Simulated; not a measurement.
# BiSb: band edges up the ladder

Aim: the gap, band edges and levels at named points of BiSb.

Computed with an electronic-structure code (DFT PBE+D3(BJ), scalar-relativistic, plane waves, PAW, unless a step's input says otherwise).

That is the level of the relaxation; later steps name their own.

**1. The structure to begin with**

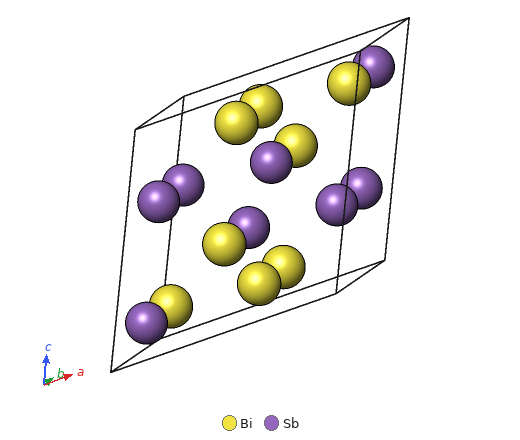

The starting structure, seen slightly off an axis (bismuth yellow, antimony purple).

As a file:

```cif
data_structure
_symmetry_space_group_name_H-M 'P 1'
_symmetry_Int_Tables_number 1
_cell_length_a 8.9078
_cell_length_b 8.9078
_cell_length_c 9.2889
_cell_angle_alpha 61.348
_cell_angle_beta 61.348
_cell_angle_gamma 60.000
_cell_volume 531.55
loop_
_atom_site_label
_atom_site_type_symbol
_atom_site_fract_x
_atom_site_fract_y
_atom_site_fract_z
_atom_site_occupancy
Bi1 Bi 0.11700 0.61700 0.14900 1
Sb1 Sb 0.11700 0.11700 0.14900 1
Sb2 Sb 0.11700 0.61700 0.64900 1
Sb3 Sb 0.11700 0.11700 0.64900 1
Bi2 Bi 0.61700 0.61700 0.14900 1
Bi3 Bi 0.61700 0.11700 0.14900 1
Bi4 Bi 0.61700 0.61700 0.64900 1
Sb4 Sb 0.61700 0.11700 0.64900 1
Sb5 Sb 0.38300 0.88300 0.35100 1
Bi5 Bi 0.38300 0.38300 0.35100 1
Bi6 Bi 0.38300 0.88300 0.85100 1
Bi7 Bi 0.38300 0.38300 0.85100 1
Sb6 Sb 0.88300 0.88300 0.35100 1
Sb7 Sb 0.88300 0.38300 0.35100 1
Sb8 Sb 0.88300 0.88300 0.85100 1
Bi8 Bi 0.88300 0.38300 0.85100 1
```

**2. Quick check of gap, pressure and forces**

input.yaml reads:

```yaml
crystal:
  lattice:
    - [8.9078391, 0.0, 0.0]
    - [4.45391955, -7.71441495, 0.0]
    - [4.45391955, -2.57147165, -7.73518641]
  atoms:
    - { symbol: Bi, position: [0.117, 0.617, 0.149] }
    - { symbol: Sb, position: [0.117, 0.117, 0.149] }
    - { symbol: Sb, position: [0.117, 0.617, 0.649] }
    - { symbol: Sb, position: [0.117, 0.117, 0.649] }
    - { symbol: Bi, position: [0.617, 0.617, 0.149] }
    - { symbol: Bi, position: [0.617, 0.117, 0.149] }
    - { symbol: Bi, position: [0.617, 0.617, 0.649] }
    - { symbol: Sb, position: [0.617, 0.117, 0.649] }
    - { symbol: Sb, position: [0.383, 0.883, 0.351] }
    - { symbol: Bi, position: [0.383, 0.383, 0.351] }
    - { symbol: Bi, position: [0.383, 0.883, 0.851] }
    - { symbol: Bi, position: [0.383, 0.383, 0.851] }
    - { symbol: Sb, position: [0.883, 0.883, 0.351] }
    - { symbol: Sb, position: [0.883, 0.383, 0.351] }
    - { symbol: Sb, position: [0.883, 0.883, 0.851] }
    - { symbol: Bi, position: [0.883, 0.383, 0.851] }
basis:
  ecutwfc: 420
kpoints:
  mp_grid: { grid: [3, 3, 6] }
hamiltonian:
  xc: pbe
  dispersion: d3bj
scf:
  occupations: { method: gaussian, width: 0.1 }
output:
  forces: true
  stress: true
  eigenvalues: true
```

Run with:

```sh
$ dft run input.yaml --threads 4 --pin off --max-ram 10240MiB --backend cpu --events-out ev --progress --plain --runs-dir out
```

What it wrote (excerpt; [...] marks lines left out):

```text
[...]
SCF converged after 8 iterations
Free energy (F): -151055.417307 eV
[...]
E sigma→0 (E₀):  -151055.407894 eV
Entropy (-TS):   -0.018825 eV (-1.177 meV/atom)
Fermi energy:    9.559340 eV
[...]
--- Forces (eV/Å), atoms counted from 1 ---
  atom   1  Bi    -0.33572666    -0.19383188     0.06253818
  atom   2  Sb     0.00000000    -0.00000000    -0.59150412
  atom   3  Sb     0.00000000    -0.35471429    -0.05854877
  atom   4  Sb    -0.30719158     0.17735714    -0.05854877
  atom   5  Bi     0.33572666    -0.19383188     0.06253818
  atom   6  Bi    -0.00000000     0.38766375     0.06253818
  atom   7  Bi    -0.00000000    -0.00000000     0.64523905
  atom   8  Sb     0.30719158     0.17735714    -0.05854877
[...]
--- Stress (GPa, compression-positive) ---
       -0.759427       0.000000       0.000000
       -0.000000      -0.759427       0.000000
       -0.000000       0.000000      -0.922603
  P = ⅓ Tr σ = -0.8138 GPa (-8.138 kbar)
--- Band table (eV; the first three rows and the last of 12) ---
[...]
```

Wall time 20 s (4 threads of Intel Xeon at 2.70GHz, shared host); peak memory 2.1 GiB.

From the probe: pressure -0.8 GPa, largest force 0.65 eV/Å, gap on this mesh none (metal). With stress or forces this large, a rough relaxation on a coarse mesh goes ahead of the careful one.

**3. Coarse relaxation**

Changes to input.yaml since step 2:

```diff
@@ -35 +35,6 @@
   eigenvalues: true
+relax:
+  adjacent_minimum: "off"
+  f_tol: 0.05
+  max_steps: 80
+  cell: { stress_tol: 0.5 }
```

Run with:

```sh
$ dft run input.yaml --threads 4 --pin off --max-ram 10240MiB --backend cpu --events-out ev --progress --plain --runs-dir out
```

What it wrote:

```text
Warning: RAYON_NUM_THREADS=4 ignored (pool sized by the plan → 4); use --threads N
Engine: dft, x86_64-unknown-linux-gnu
Pseudopotentials: kind: paw
Pseudopotential: Bi, paw, valence charge 15, recommended cutoff 420 eV (normal), Bi.paw
Pseudopotential: Sb, paw, valence charge 15, recommended cutoff 420 eV (normal), Sb.paw
Functional definition: PBE
  parameter kappa = 0.804
  parameter beta = 0.06672455060314922
  exchange = pbe_x(kappa = kappa, mu = beta*pi^2/3)
  correlation = pbe_c(beta = beta)
Crystal: 16 atoms, lattice volume = 531.552 Å³
Basis set: ecut = 420 eV, 10459 PW (Γ), exchange–correlation on 120×120×128 points (8 copies of the dense FFT grid, shifted against one another)
Bands: 144, of which v1, the nominal top of the filled ones, is band 120 counted from 1 (119 counted from 0)
Symmetry: 12 space group operations
Space group: R-3m (ITA 166), of the structure as read, at distance tolerance 8.1e-5 Å
k-points: 12 of 54
Non-local potential: Bi, projectors of the file, l = 0: 2, l = 1: 2, l = 2: 2, l = 3: 2
Non-local potential: Sb, projectors of the file, l = 0: 2, l = 1: 2, l = 2: 2, l = 3: 2
PAW form: soft (Blöchl's): semilocal exchange-correlation on the pseudo side does not see the compensation charge
PAW one-centre angular grid: Bi, 590 points (default); XC on 64 Gauss nodes
PAW one-centre angular grid: Sb, 590 points (default); XC on 64 Gauss nodes
Initial density: superposition of atomic densities (neutral atoms: chi_scale 0, normalization atom), corrected by the library's trained network
Initial wavefunctions: pseudopotential atomic-orbital guess
Functional: x = pbe(κ = 0.804, μ = 0.2195149727645171), c = pbe(β = 0.06672455060314922)
SCF iter   1: F=—  HF=-151055.424099 eV  |F-HF|=—  |Δ(HF+E_count)|=         —  Δρ=1.07e-3  dr2=1.12e-2  ethr=1.77e-3  ⟨swp⟩=6.4  Hψ=6856  notcnv=0  defer=4
preconditioner: auto → Kerker (q_TF=auto, 2.390 Å⁻¹)  [metal: Δε(μ)=0.088 eV  Ē_g=7.971 eV  σ=0.100 eV  W_gap=0.46  n_scr=118 (ndim 8)  ℏωp=14.4 eV  f_vac=0.003  D(μ)=3.76/eV (n_scr^D=14)]
SCF iter   2: F=—  HF=-151055.417071 eV  |F-HF|=—  |Δ(HF+E_count)|=   7.03e-3  Δρ=6.75e-4  dr2=4.87e-3  ethr=4.65e-6  ⟨swp⟩=2.1  Hψ=3439  notcnv=0  defer=5
SCF iter   3: F=—  HF=-151055.417701 eV  |F-HF|=—  |Δ(HF+E_count)|=   6.30e-4  Δρ=3.06e-4  dr2=9.69e-4  ethr=2.03e-6  ⟨swp⟩=3.0  Hψ=3004  notcnv=0  defer=5
SCF iter   4: F=—  HF=-151055.417599 eV  |F-HF|=—  |Δ(HF+E_count)|=   1.02e-4  Δρ=1.49e-4  dr2=1.66e-4  ethr=4.04e-7  ⟨swp⟩=2.0  Hψ=1819  notcnv=0  defer=5
SCF iter   5: F=—  HF=-151055.417602 eV  |F-HF|=—  |Δ(HF+E_count)|=   2.98e-6  Δρ=3.80e-5  dr2=1.59e-5  ethr=6.92e-8  ⟨swp⟩=2.0  Hψ=2970  notcnv=0  defer=5
SCF iter   6: F=—  HF=-151055.417306 eV  |F-HF|=—  |Δ(HF+E_count)|=   2.96e-4  Δρ=1.48e-5  dr2=1.88e-6  ethr=6.64e-9  ⟨swp⟩=2.0  Hψ=2010  notcnv=0  defer=5
SCF iter   7: F=—  HF=-151055.417307 eV  |F-HF|=—  |Δ(HF+E_count)|=   6.44e-7  Δρ=4.38e-6  dr2=2.01e-7  ethr=7.85e-10  ⟨swp⟩=2.0  Hψ=2970  notcnv=0  defer=5
SCF iter   8: F=-151055.417307 eV  HF=-151055.417307 eV  |F-HF|=1.41e-8  |Δ(HF+E_count)|=   6.67e-8  Δρ=2.38e-6  dr2=3.54e-8  ethr=4.17e-11  ⟨swp⟩=9.9  Hψ=7606  notcnv=0
SCF 1 converged in 8 iterations: F = -151055.417307 eV  dr2 = 3.54e-8
relax step   1: F+E_penalty+E_count = -151055.41730687 eV  Δ(F+E_penalty+E_count) = +0.000e0 eV  max|allowed force component| = 6.452e-1 eV/Å  Δτ_max = 0.0000 Å  P = -0.814 GPa  Ω = 531.552 Å³  (8 SCF iters, dr2 threshold 1.00e-7 eV, accepted)
[... 14 lines left out ...]
relax step   2: F+E_penalty+E_count = -151055.21412964 eV  Δ(F+E_penalty+E_count) = +2.032e-1 eV  max|allowed force component| = 1.036e0 eV/Å  Δτ_max = 0.1810 Å  P = +0.820 GPa  Ω = 514.420 Å³  energy of the carried Pulay correction = +3.324e-3 eV  (7 SCF iters, dr2 threshold 1.60e-6 eV, rejected (line search))
[... 13 lines left out ...]
relax step   3: F+E_penalty+E_count = -151055.64073477 eV  Δ(F+E_penalty+E_count) = -2.234e-1 eV  max|allowed force component| = 8.609e-2 eV/Å  Δτ_max = 0.0883 Å  P = -0.299 GPa  Ω = 522.634 Å³  energy of the carried Pulay correction = +1.717e-3 eV  (8 SCF iters, accepted)
[... 11 lines left out ...]
relax step   4: F+E_penalty+E_count = -151055.65203916 eV  Δ(F+E_penalty+E_count) = -1.130e-2 eV  max|allowed force component| = 3.748e-2 eV/Å  Δτ_max = 0.0182 Å  P = -0.061 GPa  Ω = 519.393 Å³  energy of the carried Pulay correction = +2.348e-3 eV  (5 SCF iters, dr2 threshold 4.63e-7 eV, accepted)
[... 9 lines left out ...]
relax step   5: F+E_penalty+E_count = -151055.64965080 eV  Δ(F+E_penalty+E_count) = +2.388e-3 eV  max|allowed force component| = 3.745e-2 eV/Å  Δτ_max = 0.0000 Å  P = -0.059 GPa  Ω = 519.393 Å³  stress off target by 9.19e-2 GPa  SCF on the basis re-selected at this cell (its energy is not comparable with the rows above)  (5 SCF iters)
basis re-selected at this cell: Δ(F+E_penalty+E_count) = +2.388e-3 eV, ΔP = +0.002 GPa vs the last step (what re-selecting the basis moved, of the pressure what is left beyond the Pulay correction that the steps carried, after the strain that the cell walked since its last selection, with what the two solves' SCF thresholds leave and, on support functions, any second-order correction that the steps lacked; it is no measure of the basis error at this ecutwfc). This SCF's stress stands 9.19e-2 GPa from its target on what of the cell is left free (relax.cell.stress_tol is 5.00e-1 GPa) and its largest allowed force component is 3.74e-2 eV/Å (relax.f_tol is 5.00e-2 eV/Å): within both
SCF converged after 5 iterations
Free energy (F): -151055.649651 eV
Harris-Foulkes:  -151055.649651 eV  (|F-HF|=1.34e-9)
Internal energy: -151055.632424 eV  (E = F + TS)
E sigma→0 (E₀):  -151055.641038 eV
Entropy (-TS):   -0.017226 eV (-1.077 meV/atom)
Fermi energy:    9.912282 eV
--- Per-component energies (eV) ---
  E_band       = -2202.157689
  E_kinetic    = 4076.506383
  E_local      = -25209.255361  (includes V_loc(G=0)·N_el)
  E_nonlocal   = 7373.154572
  E_hartree    = 9861.618360
  E_xc         = -2317.939122
  E_vxc        = -1924.300963  (∫ρ·V_xc dr)
  E_paw        = -121907.133080  (= ΣΔE_a)
  E_vpaw       = -6241.493832  (= ΣTr[D̂ρ^β])
  E_aug_tail   = -0.003491  (compensation charges beyond the density's cutoff)
  E_ewald      = -22925.127542
  E_disp       = -7.453143  (pairwise vdW)
  E_smearing   = -0.017226  (= −TS)
  E_closure    = 0.000000  (closes the sum)
  Σ components = -151055.649651   (vs F -151055.649651, Δ=0.00e0)
--- Forces (eV/Å), atoms counted from 1 ---
  atom   1  Bi     0.02220393     0.01281945     0.00987106
  atom   2  Sb    -0.00000000     0.00000000     0.02189870
  atom   3  Sb    -0.00000000    -0.01232049     0.03266116
  atom   4  Sb    -0.01066986     0.00616024     0.03266116
  atom   5  Bi    -0.02220393     0.01281945     0.00987106
  atom   6  Bi     0.00000000    -0.02563889     0.00987106
  atom   7  Bi    -0.00000000     0.00000000    -0.03744971
  atom   8  Sb     0.01066986     0.00616024     0.03266116
  atom   9  Sb    -0.01066986    -0.00616024    -0.03266116
  atom  10  Bi     0.00000000    -0.00000000     0.03744971
  atom  11  Bi     0.00000000     0.02563889    -0.00987106
  atom  12  Bi     0.02220393    -0.01281945    -0.00987106
  atom  13  Sb     0.01066986    -0.00616024    -0.03266116
  atom  14  Sb    -0.00000000     0.01232049    -0.03266116
  atom  15  Sb    -0.00000000     0.00000000    -0.02189870
  atom  16  Bi    -0.02220393    -0.01281945    -0.00987106
  max |Σ_I F_I| component: 1.73e-17 eV/Å
--- Stress (GPa, compression-positive) ---
       -0.042216       0.000000      -0.000000
        0.000000      -0.042216      -0.000000
       -0.000000      -0.000000      -0.091888
  P = ⅓ Tr σ = -0.0588 GPa (-0.588 kbar)
--- Band table (eV; the first three rows and the last of 12) ---
  k-point 0: bands = ["-19.2587", "-19.2587", "-19.2570", "-19.2570", "-19.2002", "-19.2002", "-19.1995", "-19.1995", "-19.1885", "-19.1855", "-19.1534", "-19.1491", "-19.1428", "-19.1428", "-19.1345", "-19.1280", "-19.1280", "-19.1278", "-19.1264", "-19.1261", "-19.1261", "-19.1246", "-19.1246", "-19.1210", "-19.1162", "-19.1136", "-19.1136", "-19.1114", "-19.1114", "-19.1105", "-19.1105", "-19.1041", "-19.1026", "-19.1026", "-19.0996", "-19.0969", "-19.0723", "-19.0723", "-19.0687", "-19.0687", "-13.0155", "-13.0155", "-13.0128", "-13.0128", "-12.9469", "-12.9312", "-12.9312", "-12.9209", "-12.9139", "-12.9139", "-12.9109", "-12.9109", "-12.9091", "-12.9089", "-12.8803", "-12.8792", "-12.8792", "-12.8686", "-12.8686", "-12.8665", "-12.8665", "-12.8663", "-12.8660", "-12.8644", "-12.8616", "-12.8598", "-12.8598", "-12.8565", "-12.8565", "-12.8335", "-12.7769", "-12.7769", "-12.7757", "-12.7756", "-12.7756", "-12.7736", "-12.7096", "-12.7096", "-12.7003", "-12.7003", "-3.0279", "-1.7288", "-1.2054", "-1.2054", "-0.9723", "-0.9723", "-0.7284", "-0.6958", "-0.0373", "0.1265", "0.3320", "0.3320", "1.5855", "1.5855", "1.8044", "4.0494", "4.8539", "4.8555", "4.8555", "6.5980", "6.5980", "6.6023", "6.6501", "6.6501", "6.6869", "8.2359", "8.2359", "8.2667", "8.5316", "8.5732", "8.5853", "8.5853", "8.7556", "8.7556", "9.0831", "9.0831", "9.2685", "9.7075", "9.7173", "9.7173", "9.7662", "9.7811", "9.7811", "10.2834", "10.2891", "10.2891", "10.3148", "10.3148", "10.6576", "10.6576", "10.6677", "10.7865", "12.0315", "12.0315", "12.1059", "12.4373", "12.9009", "12.9009", "14.9607", "14.9607", "14.9822", "15.3921", "15.3921", "15.3974"]
[... 3 lines left out ...]
--- Relaxed structure (4 steps of the walk, 3 accepted, 1 SCFs on fresh bases) ---
  F+E_penalty+E_count = -151055.64965080 eV   max|allowed force component| = 3.745e-2 eV/Å   (the final SCF, on the basis selected at the relaxed cell)
  cell:  # Å, volume = 519.3935 Å³
    - [8.869441372814581, -1.1295259064127593e-33, -5.7358737435022936e-34]
    - [4.434720686407291, -7.681161546234153, 1.471996618637239e-16]
    - [4.434720686407291, -2.560387182078051, -7.623832155374773]
  atoms:
    - { symbol: Bi, position: [0.11172991116442363, 0.6188898666652136, 0.15049035550514905] }
    - { symbol: Sb, position: [0.11400358621665854, 0.11400358621665858, 0.15798924135002426] }
    - { symbol: Sb, position: [0.11505381003504081, 0.6245232122028945, 0.6453691677270237] }
    - { symbol: Sb, position: [0.11505381003504075, 0.11505381003504073, 0.6453691677270237] }
    - { symbol: Bi, position: [0.6188898666652135, 0.6188898666652136, 0.15049035550514905] }
    - { symbol: Bi, position: [0.6188898666652136, 0.11172991116442359, 0.15049035550514905] }
    - { symbol: Bi, position: [0.6215912997702233, 0.6215912997702232, 0.6352261006893296] }
    - { symbol: Sb, position: [0.6245232122028944, 0.11505381003504073, 0.6453691677270237] }
    - { symbol: Sb, position: [0.3754767877971056, 0.8849461899649589, 0.3546308322729762] }
    - { symbol: Bi, position: [0.3784087002297765, 0.37840870022977646, 0.3647738993106704] }
    - { symbol: Bi, position: [0.38111013333478605, 0.8882700888355763, 0.8495096444948508] }
    - { symbol: Bi, position: [0.38111013333478627, 0.3811101333347863, 0.8495096444948508] }
    - { symbol: Sb, position: [0.8849461899649591, 0.8849461899649589, 0.3546308322729762] }
    - { symbol: Sb, position: [0.8849461899649591, 0.37547678779710525, 0.3546308322729762] }
    - { symbol: Sb, position: [0.8859964137833413, 0.8859964137833414, 0.8420107586499757] }
    - { symbol: Bi, position: [0.8882700888355762, 0.3811101333347863, 0.8495096444948508] }
```

It took 99 s on 4 threads of Intel Xeon at 2.70GHz, shared host; peak memory 2.1 GiB.

Step by step:

```csv
step,energy from step 1 (eV/cell),largest force component (eV/Å),pressure (GPa),volume (Å³)
1,0.0000,0.6452,-0.81,531.55
2,0.2032,1.0361,0.82,514.42
3,-0.2234,0.0861,-0.30,522.63
4,-0.2347,0.0375,-0.06,519.39
5,-0.2323,0.0374,-0.06,519.39
```

Step 1 is the start. Step 5 repeats the geometry before it on a plane-wave basis chosen anew for that cell, so its energy need not be comparable with the rows above. Step 2 was tried and not accepted.

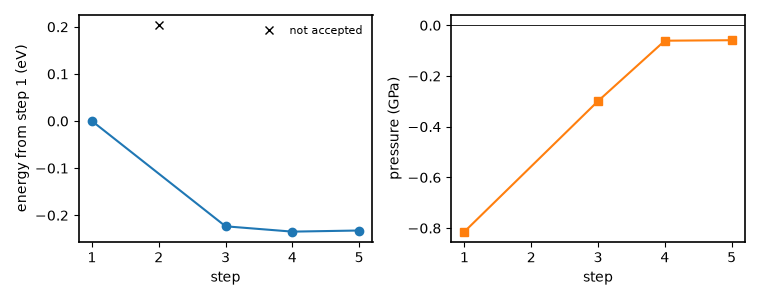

Energy and pressure along the relaxation.

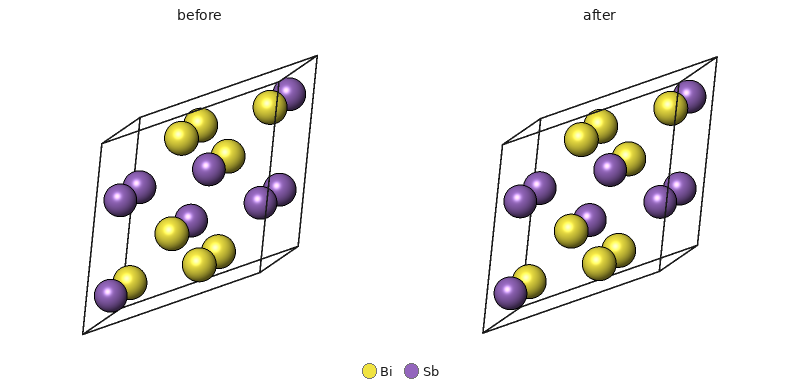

Before and after, at one scale.

|  | before | after | change |
| --- | --- | --- | --- |
| a (Å) | 8.908 | 8.869 | -0.4 % |
| b (Å) | 8.908 | 8.869 | -0.4 % |
| c (Å) | 9.289 | 9.184 | -1.1 % |
| α (°) | 61.35 | 61.13 | -0.4 % |
| β (°) | 61.35 | 61.13 | -0.4 % |
| volume (Å³/atom) | 33.22 | 32.46 | -2.3 % |
| shortest distance (Å) | 3.009 | 2.925 | -2.8 % |
| space group (0.01 Å) | R-3m | R-3m | same |

Forces and stress were held to the start's 12 operations: a distortion of lower symmetry was not tested.

(Part 1 of 2 ends here.)
